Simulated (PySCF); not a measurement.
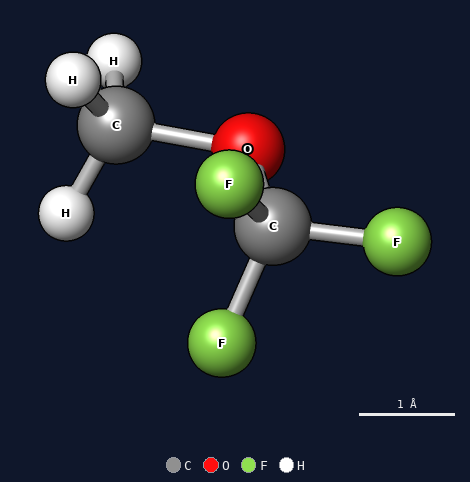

The structure (ball-and-stick view, seen at a tilt).

# Run report: C2H3F3O, excited-state calculation

System: C2H3F3O (trifluoromethoxymethane).
Method: TDA mPW1PW91/def2-SVPD, vertical, IEF-PCM acetone (non-equilibrium linear response), core orbitals frozen in the response (PySCF 2.14.0).

The geometry comes from this level: GFN2-xTB. It belongs to a series of runs on one base structure; here: solvent acetone; mPW1PW91/def2-SVPD; 1 states, TDA; guess sap.

Output:
```
final grid: 84552 points
cycle   1  E = -450.5207977544  dE =  5.280e-01  |g| = 2.876e+00  |ddm| = 6.650e+00
cycle   2  E = -442.9772295392  dE =  7.544e+00  |g| = 6.521e+00  |ddm| = 8.468e+00
cycle   3  E = -452.2594813951  dE = -9.282e+00  |g| = 7.398e-01  |ddm| = 5.736e+00
cycle   4  E = -452.3130540341  dE = -5.357e-02  |g| = 5.458e-01  |ddm| = 9.895e-01
cycle   5  E = -452.3571508031  dE = -4.410e-02  |g| = 1.143e-01  |ddm| = 3.880e-01
cycle   6  E = -452.3592031920  dE = -2.052e-03  |g| = 1.607e-02  |ddm| = 8.991e-02
cycle   7  E = -452.3592461171  dE = -4.293e-05  |g| = 4.216e-03  |ddm| = 1.757e-02
cycle   8  E = -452.3592488909  dE = -2.774e-06  |g| = 1.512e-03  |ddm| = 5.643e-03
cycle   9  E = -452.3592493552  dE = -4.644e-07  |g| = 2.760e-04  |ddm| = 1.434e-03
cycle  10  E = -452.3592493652  dE = -9.937e-09  |g| = 1.309e-04  |ddm| = 3.640e-04
cycle  11  E = -452.3592493684  dE = -3.265e-09  |g| = 1.154e-05  |ddm| = 1.263e-04
cycle  12  E = -452.3592493685  dE = -3.126e-11  |g| = 1.519e-06  |ddm| = 2.034e-05
converged SCF energy = -452.3592493685

Static polarisability (au): isotropic 40.205, principal 37.978 38.338 44.298

Singlet excitations
state   eV       nm        f      main configurations
  1   9.0213    137.4   0.00138   H->L 0.97

Triplet excitations (Tamm-Dancoff, eV): 8.8522 9.2780
```

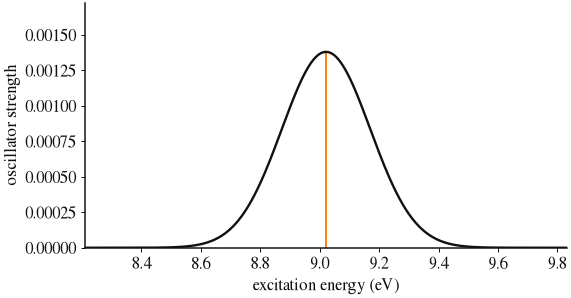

Computed excitations as sticks (degenerate states added up, dark ones marked on the axis), with a Gaussian envelope of 0.35 eV full width at half maximum, scaled to the tallest. Of the 1 states the lowest lies at 9.02 eV (f = 0.001); the strongest line is at 9.02 eV, or 137 nm (f = 0.001).

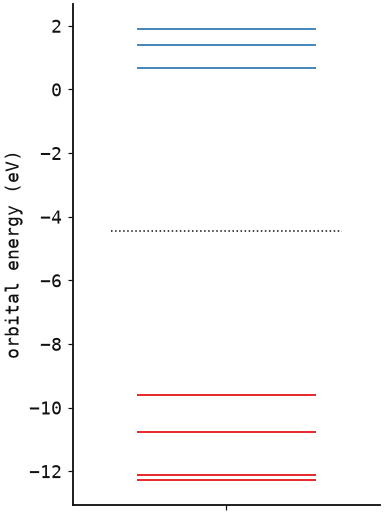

Orbital energies near the frontier; the dotted line parts filled from empty levels, and levels within 0.02 eV of each other stand side by side. Highest filled −9.59 eV, lowest empty 0.68 eV, 10.27 eV apart.

The run was set up as follows.

The input:
```
{"job": {"kind": "uv", "xc": "mPW1PW91", "basis": "def2-SVPD", "solvent": "acetone", "nstates": 1, "ntriplets": 2, "tda": true, "scf": {"guess": "sap"}}, "charge": 0, "multiplicity": 1}
C     -1.175806     0.039944    -0.230687
O      0.031678     0.795791    -0.066934
C      1.088721     0.090743     0.280078
F      1.419516    -0.864716    -0.611176
F      2.140923     0.886153     0.406622
F      0.944625    -0.563367     1.449640
H     -1.453274    -0.444799     0.707229
H     -1.056046    -0.705412    -1.019215
H     -1.926775     0.771656    -0.513497
```

The first line tells a small driver script what to run in PySCF; the rest is the geometry in Å.

Run as:
```bash
OMP_NUM_THREADS=1 python <driver script> task.json out
```

Results in brief:

| quantity | value |
| --- | --- |
| outcome | converged |
| total energy | −452.359249 hartree |
| HOMO | −9.59 eV |
| LUMO | 0.68 eV |
| dipole moment | 3.22 D |
| mean polarisability | 40.20 a.u. |
| lowest singlet excitation | 9.02 eV |
| hardware | 1 CPU thread, shared host |
| wall time | 6.4 s |
| peak memory | 0.63 GiB |

Notes:

Settings chosen away from the usual ones: solvent acetone; mPW1PW91/def2-SVPD; 1 states, TDA; guess sap.

Hardware: one thread of AMD EPYC 9R45. The machine was shared with other jobs.
